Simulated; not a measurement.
## Electronic structure of CH₅AlO₂···H₂ in real space

Input file:

```
crystal:
  periodic: [false, false, false]
  atoms:
    - {symbol: Al, position_ang: [-0.512155, 0.194060, 0.207762]}
    - {symbol: H, position_ang: [0.598433, 0.516027, -2.065420]}
    - {symbol: C, position_ang: [0.908361, -0.891618, 0.958823]}
    - {symbol: O, position_ang: [-1.782432, -0.420443, -0.744560]}
    - {symbol: H, position_ang: [0.969306, 1.047049, -1.686345]}
    - {symbol: O, position_ang: [-0.590215, 1.839671, 0.614609]}
    - {symbol: H, position_ang: [1.769957, -0.276216, 1.229807]}
    - {symbol: H, position_ang: [0.576857, -1.402140, 1.868344]}
    - {symbol: H, position_ang: [1.248115, -1.663359, 0.262683]}
    - {symbol: H, position_ang: [-1.883506, -1.344920, -0.960810]}
    - {symbol: H, position_ang: [-1.302722, 2.401990, 0.315007]}
basis:
  gaussian: {orbitals: def2-TZVPP}
hamiltonian: {xc: pbe0, dispersion: d4}
output: {orbitals: {seedname: orbitals}}
```

Launched as:

```sh
dft run in.yaml --threads 4 --pin off --events-out ev --progress --plain --max-ram 9574MiB
```

The product side of a reaction path; geometry: PBE0-D4/def2-TZVP.

These are results of an electronic-structure code, RKS PBE0-D4/def2-TZVPP, not measurements.

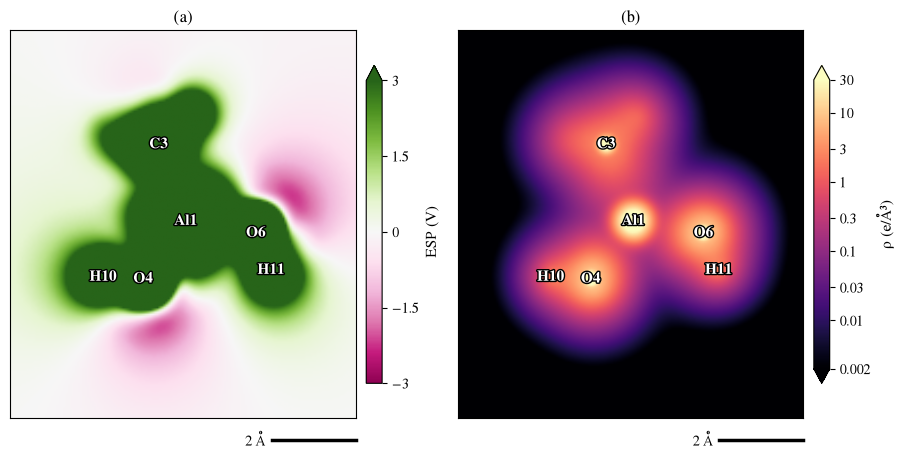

Figure 1. (a) electrostatic potential; (b) total electron density on the plane of atoms Al1, O6 and H11.

> Read the bonding off the picture.

- Atoms in the plane: Al, C, O and H.
- Al–O (1.70 Å): ρ is about 0.92 e/Å³ halfway.
- C–Al (1.94 Å): ρ at the midpoint is about 0.74 e/Å³.
- O–H (0.95 Å): the density is about 3.8 e/Å³ at the midpoint.
- Outside the dense part of the complex the potential is most negative (−2.2 V) near O6.

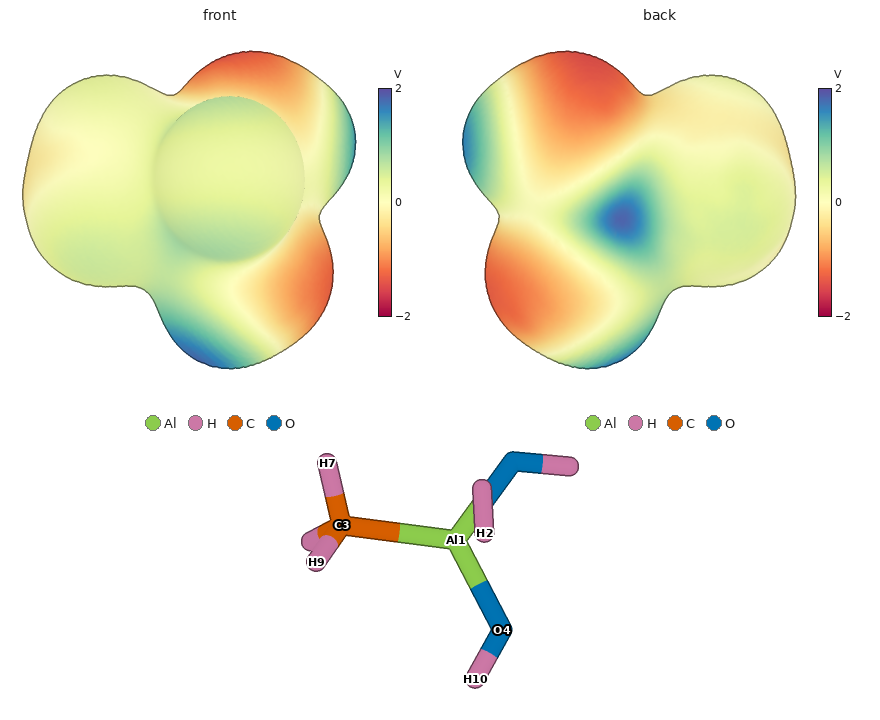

Figure 2. The molecular electrostatic potential painted on the density surface at 0.001 e/bohr³, seen from the front and from behind; the colour scale runs from red (negative) to blue (positive). The bare structure is drawn below in the same view.

> Which sites attract a positive test charge, and which a negative one?

A positive charge is drawn to the negative regions and a negative charge to the positive ones. The most negative region (about −1.4 V) lies over O6, the most positive (about +1.7 V) over Al1 and H10. O6 is a likely acceptor of a hydrogen bond.

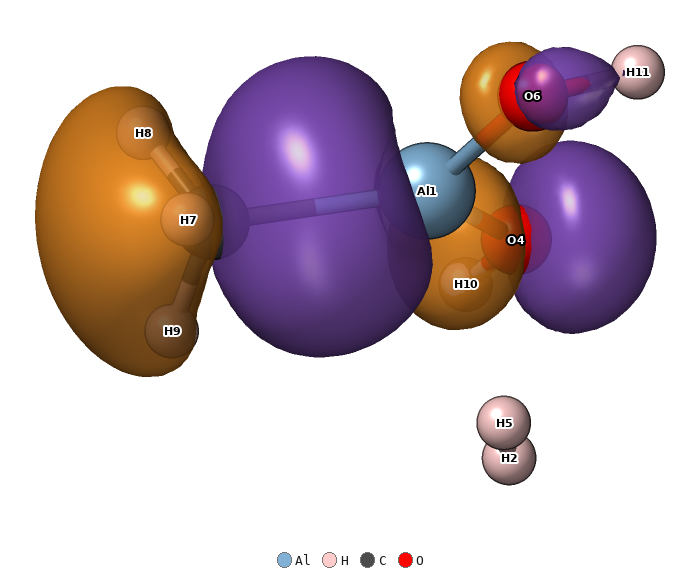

Figure 3. The HOMO at ±0.1 Å⁻³ᐟ² (orange and purple are the two phases), seen from one side.

> Where does this orbital lie, and at what energy?

By Hirshfeld shares it lies mainly on C3 (about 45 %), O4 (about 20 %) and Al1 (about 20 %). Its energy is −8.30 eV.

A run of the PBE0-D4/def2-TZVPP calculation behind this (11 atoms in its input) took 2.4 s on 4 threads of Arm Neoverse V1. The host was shared, and the program was a development build.
